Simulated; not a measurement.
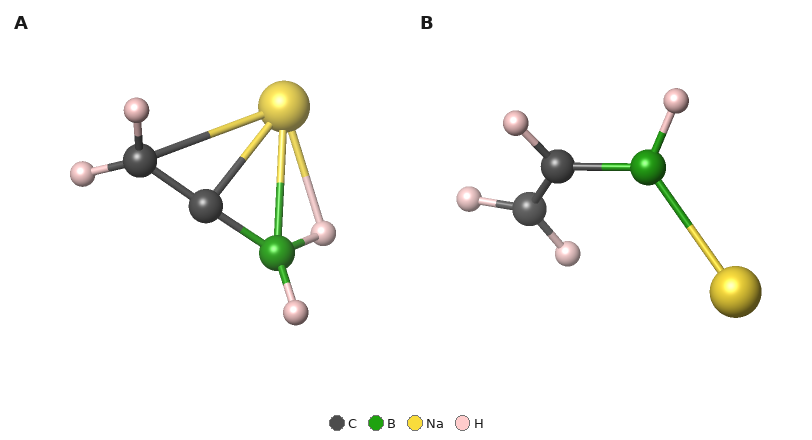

2 stationary structures of one formula. Geometries: PBE0-D4/def2-TZVP. Electronic energies: RHF-CCSD(T) (frozen core)/def2-TZVPP, without zero-point energy. No frequency run is at hand to confirm each as a minimum. Each is one conformer, not always the lowest.

### Which is lowest in energy, and by how much?

A is lowest (C1); B lies 29.5 kcal/mol above it (C1).

Give E(B) − E(A) in kcal/mol at these levels too: r2SCAN-D4/def2-TZVPP; PBE0-D4/def2-TZVP; RHF-CCSD(T) (frozen core)/def2-TZVPP; ωB97M-V/def2-TZVPP; PBE0-D4/def2-TZVPP; B3LYP-D4/def2-TZVPP; PBE-D4/def2-TZVPP.

```tsv
level	E(B) − E(A) (kcal/mol)
r2SCAN-D4/def2-TZVPP	+33.2
PBE0-D4/def2-TZVP	+29.2
RHF-CCSD(T) (frozen core)/def2-TZVPP	+29.5
ωB97M-V/def2-TZVPP	+29.5
PBE0-D4/def2-TZVPP	+29.2
B3LYP-D4/def2-TZVPP	+27.7
PBE-D4/def2-TZVPP	+28.7
```

Time and hardware: 14 timed runs behind this (inputs of 8 atoms) took 2.1 to 61 s of wall time each (median 4.4 s), on 2 threads of Arm Neoverse V1. The hosts were shared, so the times are rough. The program was a development build.
